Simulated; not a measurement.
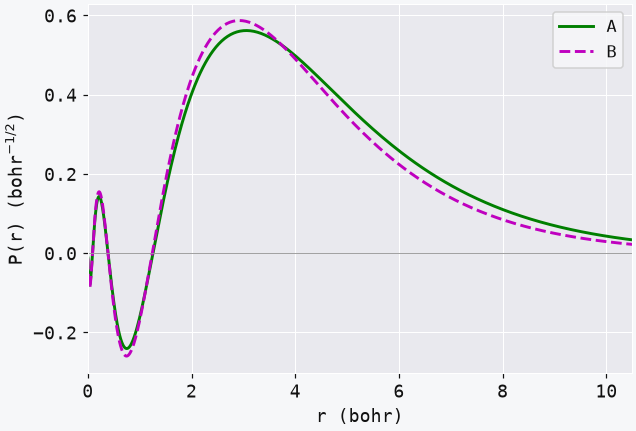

A free Ti atom was computed in two configurations: [Ar] 3d2 4s2 (open shells shared over both j by 2j + 1); [Ar] 3d3 4s1 (open shells shared over both j by 2j + 1). Computed with the in-house radial solver: Dirac Kohn-Sham, PBE, spin-unpolarised, spherical densities, finite nucleus.

The plot shows P(r) = r R(r) of the 4s orbital in both runs (large components where relativistic).

> Which curve belongs to which run?

A is [Ar] 3d3 4s1 (open shells shared over both j by 2j + 1) (⟨r⟩ = 3.74 bohr, eigenvalue −3.73 eV); B is [Ar] 3d2 4s2 (open shells shared over both j by 2j + 1) (⟨r⟩ = 3.51 bohr, eigenvalue −4.47 eV). The orbital is smaller where the other electrons screen the nucleus less.

Timing: two timed runs behind this took 0.08 s of wall time each, on one thread (processor not recorded).
